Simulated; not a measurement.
## Run report: CH5BO2, molecular dynamics (part 1 of 3)

The run: molecular dynamics of CH5BO2. Method and program: RKS r2SCANh-D4/6-31G*.

It belongs to a series of runs on one base structure; here: dynamics from the start.

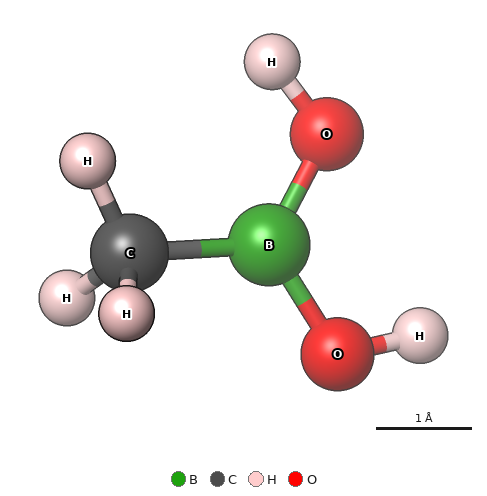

The input geometry (ball-and-stick view, seen at a tilt).

Input
```yaml
crystal:
  periodic: [false, false, false]
  atoms:
    - { symbol: B, position_ang: [0.106251, -0.246935, 0.069602] }
    - { symbol: C, position_ang: [-0.062139, -0.003631, 1.617629] }
    - { symbol: H, position_ang: [-1.102007, 0.074472, 1.951944] }
    - { symbol: H, position_ang: [0.402635, -0.823534, 2.177934] }
    - { symbol: H, position_ang: [0.46148, 0.907988, 1.922455] }
    - { symbol: O, position_ang: [1.348196, -0.118696, -0.482061] }
    - { symbol: H, position_ang: [1.308798, -0.311267, -1.4285] }
    - { symbol: O, position_ang: [-0.916944, -0.60354, -0.77535] }
    - { symbol: H, position_ang: [-1.756169, -0.673458, -0.308553] }
basis:
  gaussian: { orbitals: "6-31G*" }
hamiltonian:
  xc: r2scanh
  dispersion: d4
md:
  timestep: 1.0
  n_steps: 100
  ensemble: nvt_langevin
  temperature: 500.0
  initial_velocities: maxwell_boltzmann
  seed: 849627
  friction: 0.01
```

Launch command:
```bash
dft run input.yaml --threads 1 --pin off --max-ram 2048MiB --backend cpu --events-out ev --progress --plain --runs-dir out
```

What the program printed
```
Engine: dft, aarch64-unknown-linux-gnu
Functional definition: r2SCANh
  parameter a = 0.1
  parameter k0 = 0.174
  parameter k1 = 0.065
  parameter a1 = 4.9479
  exchange = (1 - a)*r2scan_x(k0 = k0, k1 = k1, a1 = a1) + a*exact_x
  correlation = r2scan_c
772 factors; integrals over basis functions are off by at most 4.1e-4 eV
mean field evaluation 1: about -5880.1850 eV, gradient 6.6e1 eV
mean field evaluation 2: about -5875.0377 eV, gradient 8.5e1 eV
mean field evaluation 4: about -5888.2096 eV, gradient 1.7e0 eV
mean field evaluation 8: about -5888.2184 eV, gradient 1.9e-1 eV
mean field -5888.21842250 eV, -216.3880358489 hartree, gradient 2.4e-5 eV, S^2 0.000000; 0 other end points of the search recorded, 0 dependent functions left out
the calculation of the forces begins
reference -5888.21842778 eV, -216.3880360430 hartree; 16, 16 occupied and 54, 54 virtual orbitals, 772 factors
md step     0: t =     0.00 fs  T =   444.4 K  F+E_penalty+E_count = -5888.24843066 eV  E_kin = 0.517040 eV  (24 SCF iters)
these checks for a lower state are left out or cut short: starts, cluster_reference, orbital_swaps, neighbouring_geometries, increment
772 factors; integrals over basis functions are off by at most 4.3e-4 eV
mean field evaluation 16: about -5888.1854 eV, gradient 2.1e0 eV
mean field -5888.20104074 eV, -216.3873970810 hartree, gradient 2.6e-5 eV, S^2 0.000000; 0 other end points of the search recorded, 0 dependent functions left out
the calculation of the forces begins
reference -5888.20104602 eV, -216.3873972751 hartree; 16, 16 occupied and 54, 54 virtual orbitals, 772 factors
md step     1: t =     1.00 fs  T =   468.0 K  F+E_penalty+E_count = -5888.23105244 eV  E_kin = 0.544447 eV  (26 SCF iters, 3 dispersion substeps)
[... from here on the SCF iterations and repeated set-up lines of each step are left out, up to the last step ...]
md step     2: t =     2.00 fs  T =   439.4 K  F+E_penalty+E_count = -5888.19138924 eV  E_kin = 0.511181 eV  (27 SCF iters, 3 dispersion substeps)
md step     3: t =     3.00 fs  T =   406.4 K  F+E_penalty+E_count = -5888.14504296 eV  E_kin = 0.472726 eV  (27 SCF iters, 3 dispersion substeps)
md step     4: t =     4.00 fs  T =   376.2 K  F+E_penalty+E_count = -5888.09673646 eV  E_kin = 0.437685 eV  (27 SCF iters, 3 dispersion substeps)
md step     5: t =     5.00 fs  T =   343.9 K  F+E_penalty+E_count = -5888.04402391 eV  E_kin = 0.400103 eV  (27 SCF iters, 3 dispersion substeps)
md step     6: t =     6.00 fs  T =   334.1 K  F+E_penalty+E_count = -5887.99749483 eV  E_kin = 0.388638 eV  (28 SCF iters, 3 dispersion substeps)
md step     7: t =     7.00 fs  T =   329.2 K  F+E_penalty+E_count = -5887.97042967 eV  E_kin = 0.383012 eV  (27 SCF iters, 3 dispersion substeps)
md step     8: t =     8.00 fs  T =   324.8 K  F+E_penalty+E_count = -5887.96078423 eV  E_kin = 0.377807 eV  (28 SCF iters, 3 dispersion substeps)
md step     9: t =     9.00 fs  T =   366.0 K  F+E_penalty+E_count = -5887.96360206 eV  E_kin = 0.425770 eV  (27 SCF iters, 3 dispersion substeps)
md step    10: t =    10.00 fs  T =   411.2 K  F+E_penalty+E_count = -5887.96520119 eV  E_kin = 0.478316 eV  (27 SCF iters, 3 dispersion substeps)
md step    11: t =    11.00 fs  T =   417.0 K  F+E_penalty+E_count = -5887.96002683 eV  E_kin = 0.485121 eV  (27 SCF iters, 3 dispersion substeps)
md step    12: t =    12.00 fs  T =   421.0 K  F+E_penalty+E_count = -5887.95393699 eV  E_kin = 0.489726 eV  (27 SCF iters, 3 dispersion substeps)
md step    13: t =    13.00 fs  T =   371.0 K  F+E_penalty+E_count = -5887.93962505 eV  E_kin = 0.431608 eV  (27 SCF iters, 3 dispersion substeps)
md step    14: t =    14.00 fs  T =   308.0 K  F+E_penalty+E_count = -5887.91305089 eV  E_kin = 0.358263 eV  (27 SCF iters, 3 dispersion substeps)
md step    15: t =    15.00 fs  T =   273.8 K  F+E_penalty+E_count = -5887.87731915 eV  E_kin = 0.318544 eV  (28 SCF iters, 3 dispersion substeps)
md step    16: t =    16.00 fs  T =   280.1 K  F+E_penalty+E_count = -5887.85285214 eV  E_kin = 0.325813 eV  (28 SCF iters, 3 dispersion substeps)
md step    17: t =    17.00 fs  T =   270.8 K  F+E_penalty+E_count = -5887.85134727 eV  E_kin = 0.315073 eV  (25 SCF iters, 3 dispersion substeps)
md step    18: t =    18.00 fs  T =   318.0 K  F+E_penalty+E_count = -5887.85720000 eV  E_kin = 0.369950 eV  (27 SCF iters, 3 dispersion substeps)
md step    19: t =    19.00 fs  T =   367.9 K  F+E_penalty+E_count = -5887.86857266 eV  E_kin = 0.428018 eV  (27 SCF iters, 3 dispersion substeps)
md step    20: t =    20.00 fs  T =   419.4 K  F+E_penalty+E_count = -5887.89516695 eV  E_kin = 0.487884 eV  (27 SCF iters, 3 dispersion substeps)
md step    21: t =    21.00 fs  T =   444.8 K  F+E_penalty+E_count = -5887.92600224 eV  E_kin = 0.517455 eV  (27 SCF iters, 3 dispersion substeps)
md step    22: t =    22.00 fs  T =   465.8 K  F+E_penalty+E_count = -5887.93455250 eV  E_kin = 0.541844 eV  (27 SCF iters, 3 dispersion substeps)
md step    23: t =    23.00 fs  T =   443.1 K  F+E_penalty+E_count = -5887.92078323 eV  E_kin = 0.515446 eV  (27 SCF iters, 3 dispersion substeps)
md step    24: t =    24.00 fs  T =   456.1 K  F+E_penalty+E_count = -5887.90431670 eV  E_kin = 0.530553 eV  (27 SCF iters, 3 dispersion substeps)
md step    25: t =    25.00 fs  T =   415.9 K  F+E_penalty+E_count = -5887.91381888 eV  E_kin = 0.483871 eV  (27 SCF iters, 3 dispersion substeps)
md step    26: t =    26.00 fs  T =   432.6 K  F+E_penalty+E_count = -5887.94009493 eV  E_kin = 0.503243 eV  (27 SCF iters, 3 dispersion substeps)
md step    27: t =    27.00 fs  T =   403.1 K  F+E_penalty+E_count = -5887.95111716 eV  E_kin = 0.468930 eV  (28 SCF iters, 3 dispersion substeps)
md step    28: t =    28.00 fs  T =   420.7 K  F+E_penalty+E_count = -5887.94133625 eV  E_kin = 0.489386 eV  (27 SCF iters, 3 dispersion substeps)
md step    29: t =    29.00 fs  T =   401.8 K  F+E_penalty+E_count = -5887.93327409 eV  E_kin = 0.467380 eV  (27 SCF iters, 3 dispersion substeps)
md step    30: t =    30.00 fs  T =   438.7 K  F+E_penalty+E_count = -5887.95861478 eV  E_kin = 0.510320 eV  (28 SCF iters, 3 dispersion substeps)
md step    31: t =    31.00 fs  T =   449.7 K  F+E_penalty+E_count = -5887.99955565 eV  E_kin = 0.523203 eV  (28 SCF iters, 3 dispersion substeps)
md step    32: t =    32.00 fs  T =   466.6 K  F+E_penalty+E_count = -5888.03362986 eV  E_kin = 0.542873 eV  (28 SCF iters, 3 dispersion substeps)
md step    33: t =    33.00 fs  T =   513.6 K  F+E_penalty+E_count = -5888.03803950 eV  E_kin = 0.597466 eV  (28 SCF iters, 3 dispersion substeps)
md step    34: t =    34.00 fs  T =   528.1 K  F+E_penalty+E_count = -5888.03224543 eV  E_kin = 0.614347 eV  (28 SCF iters, 3 dispersion substeps)
md step    35: t =    35.00 fs  T =   533.6 K  F+E_penalty+E_count = -5888.04161551 eV  E_kin = 0.620762 eV  (27 SCF iters, 3 dispersion substeps)
md step    36: t =    36.00 fs  T =   563.2 K  F+E_penalty+E_count = -5888.04044557 eV  E_kin = 0.655163 eV  (26 SCF iters, 3 dispersion substeps)
md step    37: t =    37.00 fs  T =   575.9 K  F+E_penalty+E_count = -5888.00644898 eV  E_kin = 0.669955 eV  (27 SCF iters, 3 dispersion substeps)
md step    38: t =    38.00 fs  T =   544.2 K  F+E_penalty+E_count = -5887.95576053 eV  E_kin = 0.633146 eV  (27 SCF iters, 3 dispersion substeps)
md step    39: t =    39.00 fs  T =   536.3 K  F+E_penalty+E_count = -5887.93882504 eV  E_kin = 0.623875 eV  (27 SCF iters, 3 dispersion substeps)
md step    40: t =    40.00 fs  T =   583.8 K  F+E_penalty+E_count = -5887.96710144 eV  E_kin = 0.679150 eV  (27 SCF iters, 3 dispersion substeps)
md step    41: t =    41.00 fs  T =   623.2 K  F+E_penalty+E_count = -5888.00553000 eV  E_kin = 0.725041 eV  (27 SCF iters, 3 dispersion substeps)
md step    42: t =    42.00 fs  T =   602.3 K  F+E_penalty+E_count = -5888.01370774 eV  E_kin = 0.700647 eV  (27 SCF iters, 3 dispersion substeps)
md step    43: t =    43.00 fs  T =   591.1 K  F+E_penalty+E_count = -5888.01332472 eV  E_kin = 0.687600 eV  (27 SCF iters, 3 dispersion substeps)
md step    44: t =    44.00 fs  T =   610.2 K  F+E_penalty+E_count = -5888.01134416 eV  E_kin = 0.709827 eV  (27 SCF iters, 3 dispersion substeps)
md step    45: t =    45.00 fs  T =   557.8 K  F+E_penalty+E_count = -5887.97739383 eV  E_kin = 0.648872 eV  (27 SCF iters, 3 dispersion substeps)
md step    46: t =    46.00 fs  T =   500.1 K  F+E_penalty+E_count = -5887.92327712 eV  E_kin = 0.581743 eV  (27 SCF iters, 3 dispersion substeps)
md step    47: t =    47.00 fs  T =   485.8 K  F+E_penalty+E_count = -5887.90423809 eV  E_kin = 0.565105 eV  (27 SCF iters, 3 dispersion substeps)
md step    48: t =    48.00 fs  T =   502.9 K  F+E_penalty+E_count = -5887.92685696 eV  E_kin = 0.585092 eV  (27 SCF iters, 3 dispersion substeps)
md step    49: t =    49.00 fs  T =   507.1 K  F+E_penalty+E_count = -5887.93486939 eV  E_kin = 0.589955 eV  (27 SCF iters, 3 dispersion substeps)
md step    50: t =    50.00 fs  T =   461.2 K  F+E_penalty+E_count = -5887.90256369 eV  E_kin = 0.536581 eV  (28 SCF iters, 3 dispersion substeps)
md step    51: t =    51.00 fs  T =   465.6 K  F+E_penalty+E_count = -5887.87111943 eV  E_kin = 0.541673 eV  (27 SCF iters, 3 dispersion substeps)
md step    52: t =    52.00 fs  T =   478.3 K  F+E_penalty+E_count = -5887.90171535 eV  E_kin = 0.556390 eV  (27 SCF iters, 3 dispersion substeps)
md step    53: t =    53.00 fs  T =   588.2 K  F+E_penalty+E_count = -5887.97166284 eV  E_kin = 0.684308 eV  (27 SCF iters, 3 dispersion substeps)
md step    54: t =    54.00 fs  T =   623.8 K  F+E_penalty+E_count = -5887.98168742 eV  E_kin = 0.725661 eV  (27 SCF iters, 3 dispersion substeps)
md step    55: t =    55.00 fs  T =   550.0 K  F+E_penalty+E_count = -5887.90127061 eV  E_kin = 0.639804 eV  (27 SCF iters, 3 dispersion substeps)
md step    56: t =    56.00 fs  T =   465.4 K  F+E_penalty+E_count = -5887.82313179 eV  E_kin = 0.541384 eV  (25 SCF iters, 3 dispersion substeps)
md step    57: t =    57.00 fs  T =   466.3 K  F+E_penalty+E_count = -5887.84865713 eV  E_kin = 0.542440 eV  (27 SCF iters, 3 dispersion substeps)
md step    58: t =    58.00 fs  T =   497.8 K  F+E_penalty+E_count = -5887.93443577 eV  E_kin = 0.579068 eV  (28 SCF iters, 3 dispersion substeps)
md step    59: t =    59.00 fs  T =   462.0 K  F+E_penalty+E_count = -5887.90291536 eV  E_kin = 0.537455 eV  (27 SCF iters, 3 dispersion substeps)
md step    60: t =    60.00 fs  T =   362.4 K  F+E_penalty+E_count = -5887.76272047 eV  E_kin = 0.421568 eV  (27 SCF iters, 3 dispersion substeps)
md step    61: t =    61.00 fs  T =   318.8 K  F+E_penalty+E_count = -5887.72465100 eV  E_kin = 0.370822 eV  (27 SCF iters, 3 dispersion substeps)
md step    62: t =    62.00 fs  T =   381.7 K  F+E_penalty+E_count = -5887.81767073 eV  E_kin = 0.444084 eV  (27 SCF iters, 3 dispersion substeps)
md step    63: t =    63.00 fs  T =   439.5 K  F+E_penalty+E_count = -5887.88812794 eV  E_kin = 0.511301 eV  (28 SCF iters, 3 dispersion substeps)
md step    64: t =    64.00 fs  T =   450.7 K  F+E_penalty+E_count = -5887.90302955 eV  E_kin = 0.524264 eV  (28 SCF iters, 3 dispersion substeps)
md step    65: t =    65.00 fs  T =   498.5 K  F+E_penalty+E_count = -5887.90959793 eV  E_kin = 0.579898 eV  (27 SCF iters, 3 dispersion substeps)
md step    66: t =    66.00 fs  T =   487.7 K  F+E_penalty+E_count = -5887.92785436 eV  E_kin = 0.567361 eV  (27 SCF iters, 3 dispersion substeps)
md step    67: t =    67.00 fs  T =   486.3 K  F+E_penalty+E_count = -5887.97654096 eV  E_kin = 0.565725 eV  (27 SCF iters, 3 dispersion substeps)
md step    68: t =    68.00 fs  T =   480.5 K  F+E_penalty+E_count = -5888.00255010 eV  E_kin = 0.558931 eV  (27 SCF iters, 3 dispersion substeps)
md step    69: t =    69.00 fs  T =   490.7 K  F+E_penalty+E_count = -5887.99672140 eV  E_kin = 0.570904 eV  (27 SCF iters, 3 dispersion substeps)
md step    70: t =    70.00 fs  T =   478.4 K  F+E_penalty+E_count = -5888.00285353 eV  E_kin = 0.556538 eV  (27 SCF iters, 3 dispersion substeps)
md step    71: t =    71.00 fs  T =   458.2 K  F+E_penalty+E_count = -5887.97675703 eV  E_kin = 0.533058 eV  (28 SCF iters, 3 dispersion substeps)
md step    72: t =    72.00 fs  T =   439.6 K  F+E_penalty+E_count = -5887.90730115 eV  E_kin = 0.511443 eV  (27 SCF iters, 3 dispersion substeps)
md step    73: t =    73.00 fs  T =   424.0 K  F+E_penalty+E_count = -5887.86396140 eV  E_kin = 0.493210 eV  (27 SCF iters, 3 dispersion substeps)
md step    74: t =    74.00 fs  T =   429.9 K  F+E_penalty+E_count = -5887.89709939 eV  E_kin = 0.500078 eV  (27 SCF iters, 3 dispersion substeps)
md step    75: t =    75.00 fs  T =   471.9 K  F+E_penalty+E_count = -5887.97816991 eV  E_kin = 0.548965 eV  (26 SCF iters, 3 dispersion substeps)
md step    76: t =    76.00 fs  T =   478.5 K  F+E_penalty+E_count = -5887.98901083 eV  E_kin = 0.556709 eV  (27 SCF iters, 3 dispersion substeps)
md step    77: t =    77.00 fs  T =   452.1 K  F+E_penalty+E_count = -5887.91280864 eV  E_kin = 0.525980 eV  (27 SCF iters, 3 dispersion substeps)
md step    78: t =    78.00 fs  T =   425.0 K  F+E_penalty+E_count = -5887.91183761 eV  E_kin = 0.494474 eV  (27 SCF iters, 3 dispersion substeps)
md step    79: t =    79.00 fs  T =   484.9 K  F+E_penalty+E_count = -5887.99327062 eV  E_kin = 0.564128 eV  (27 SCF iters, 3 dispersion substeps)
md step    80: t =    80.00 fs  T =   494.2 K  F+E_penalty+E_count = -5887.97926604 eV  E_kin = 0.574864 eV  (27 SCF iters, 3 dispersion substeps)
md step    81: t =    81.00 fs  T =   414.0 K  F+E_penalty+E_count = -5887.85404789 eV  E_kin = 0.481628 eV  (26 SCF iters, 3 dispersion substeps)
md step    82: t =    82.00 fs  T =   329.2 K  F+E_penalty+E_count = -5887.75263630 eV  E_kin = 0.382976 eV  (27 SCF iters, 3 dispersion substeps)
md step    83: t =    83.00 fs  T =   375.8 K  F+E_penalty+E_count = -5887.76072076 eV  E_kin = 0.437141 eV  (27 SCF iters, 3 dispersion substeps)
md step    84: t =    84.00 fs  T =   396.6 K  F+E_penalty+E_count = -5887.80003078 eV  E_kin = 0.461384 eV  (27 SCF iters, 3 dispersion substeps)
md step    85: t =    85.00 fs  T =   398.1 K  F+E_penalty+E_count = -5887.77953475 eV  E_kin = 0.463136 eV  (27 SCF iters, 3 dispersion substeps)
md step    86: t =    86.00 fs  T =   391.4 K  F+E_penalty+E_count = -5887.80728617 eV  E_kin = 0.455386 eV  (26 SCF iters, 3 dispersion substeps)
md step    87: t =    87.00 fs  T =   519.8 K  F+E_penalty+E_count = -5887.91403805 eV  E_kin = 0.604700 eV  (27 SCF iters, 3 dispersion substeps)
md step    88: t =    88.00 fs  T =   528.1 K  F+E_penalty+E_count = -5887.94966350 eV  E_kin = 0.614306 eV  (26 SCF iters, 3 dispersion substeps)
md step    89: t =    89.00 fs  T =   582.1 K  F+E_penalty+E_count = -5887.92303234 eV  E_kin = 0.677185 eV  (26 SCF iters, 3 dispersion substeps)
md step    90: t =    90.00 fs  T =   548.4 K  F+E_penalty+E_count = -5887.90108800 eV  E_kin = 0.637963 eV  (26 SCF iters, 3 dispersion substeps)
md step    91: t =    91.00 fs  T =   506.8 K  F+E_penalty+E_count = -5887.90972798 eV  E_kin = 0.589534 eV  (27 SCF iters, 3 dispersion substeps)
md step    92: t =    92.00 fs  T =   494.1 K  F+E_penalty+E_count = -5887.90348167 eV  E_kin = 0.574834 eV  (26 SCF iters, 3 dispersion substeps)
md step    93: t =    93.00 fs  T =   457.5 K  F+E_penalty+E_count = -5887.81777258 eV  E_kin = 0.532173 eV  (27 SCF iters, 3 dispersion substeps)
md step    94: t =    94.00 fs  T =   378.9 K  F+E_penalty+E_count = -5887.67601655 eV  E_kin = 0.440781 eV  (28 SCF iters, 3 dispersion substeps)
md step    95: t =    95.00 fs  T =   312.4 K  F+E_penalty+E_count = -5887.62675983 eV  E_kin = 0.363374 eV  (24 SCF iters, 3 dispersion substeps)
md step    96: t =    96.00 fs  T =   361.2 K  F+E_penalty+E_count = -5887.70279204 eV  E_kin = 0.420255 eV  (26 SCF iters, 3 dispersion substeps)
md step    97: t =    97.00 fs  T =   386.9 K  F+E_penalty+E_count = -5887.75078905 eV  E_kin = 0.450116 eV  (27 SCF iters, 3 dispersion substeps)
md step    98: t =    98.00 fs  T =   400.3 K  F+E_penalty+E_count = -5887.74970859 eV  E_kin = 0.465661 eV  (26 SCF iters, 3 dispersion substeps)
md step    99: t =    99.00 fs  T =   466.3 K  F+E_penalty+E_count = -5887.78954098 eV  E_kin = 0.542517 eV  (26 SCF iters, 3 dispersion substeps)
these checks for a lower state are left out or cut short: starts, cluster_reference, orbital_swaps, neighbouring_geometries, increment
772 factors; integrals over basis functions are off by at most 3.8e-4 eV
mean field -5887.86059100 eV, -216.3748857841 hartree, gradient 6.0e-6 eV, S^2 0.000000; 0 other end points of the search recorded, 0 dependent functions left out
the calculation of the forces begins
reference -5887.86059625 eV, -216.3748859771 hartree; 16, 16 occupied and 54, 54 virtual orbitals, 772 factors
772 factors; integrals over basis functions are off by at most 3.8e-4 eV
mean field evaluation 800: about -5887.6883 eV, gradient 9.4e0 eV
mean field -5887.86059100 eV, -216.3748857841 hartree, gradient 6.0e-6 eV, S^2 0.000000; 1 other end points of the search recorded, 0 dependent functions left out
the calculation of the forces begins
reference -5887.86059625 eV, -216.3748859771 hartree; 16, 16 occupied and 54, 54 virtual orbitals, 772 factors
md step   100: t =   100.00 fs  T =   610.9 K  F+E_penalty+E_count = -5887.89065085 eV  E_kin = 0.710720 eV  (24 SCF iters, 3 dispersion substeps)
```

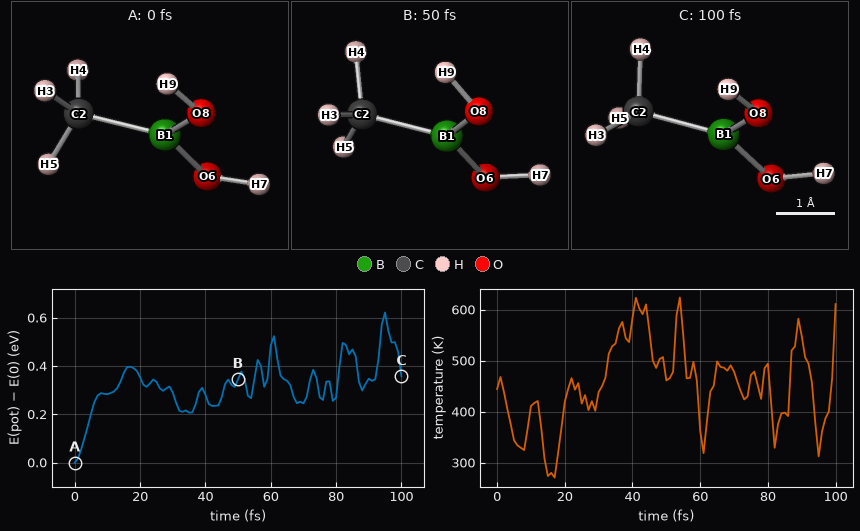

Frames of the molecular dynamics (ball-and-stick, seen at an oblique angle) above the curves, on which the letters mark them. The trajectory kept here has 101 frames over 100 fs. The temperature starts at 444 K, ranges from 271 to 624 K and averages 458 K over the second half. The potential energy ends 0.358 eV above its first value. After an unweighted best fit of the last frame on the first, the root-mean-square displacement is 0.45 Å.

Timing: the r2SCANh-D4/6-31G* dynamics run behind this (9 atoms in its input) took 6 min (wall time) on one thread of Arm Neoverse V1, with a peak memory of 0.14 GiB. The host was shared, and the program was a development build.
